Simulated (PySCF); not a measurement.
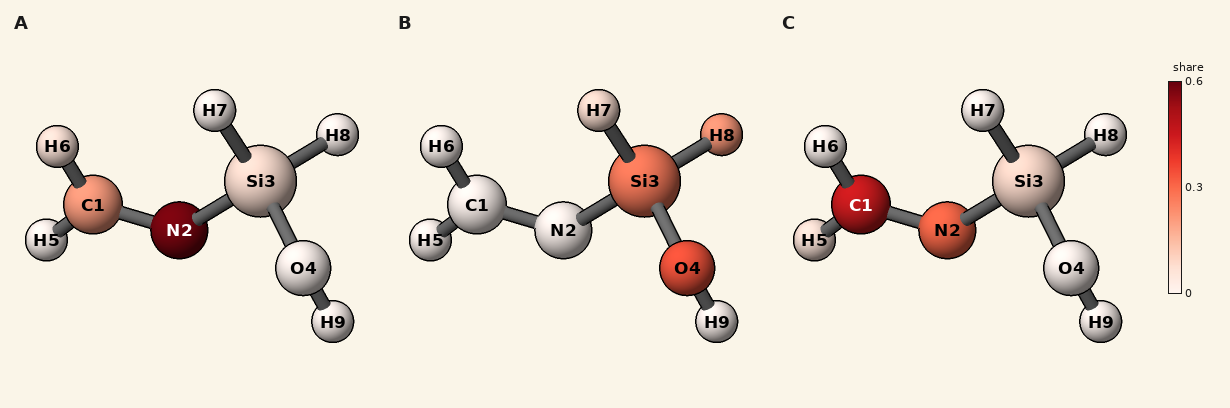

Each panel colours the atoms by their Löwdin share in one orbital (up to four of the largest shares; other atoms are shown as zero). The computed structure is the end point of a PBE0-D3(BJ)/def2-SVP optimisation. No frequency run is at hand to confirm it as a minimum. Method: PBE0/aug-cc-pVDZ (PySCF 2.14.0).

> The panels show the HOMO−1, HOMO, LUMO, in some order. Which is which?

A: HOMO, −7.25 eV; N2 0.57, C1 0.20, Si3 0.07, H6 0.06
B: HOMO−1, −8.85 eV; O4 0.33, Si3 0.27, H8 0.21, H7 0.07
C: LUMO, −1.14 eV; C1 0.44, N2 0.30, Si3 0.08, H5 0.06

The TDDFT PBE0/aug-cc-pVDZ run behind this (9 atoms in its input) took 16 s of wall time on one thread of Arm Neoverse V1, with a peak memory of 0.62 GiB. The host was shared, so the time is rough.
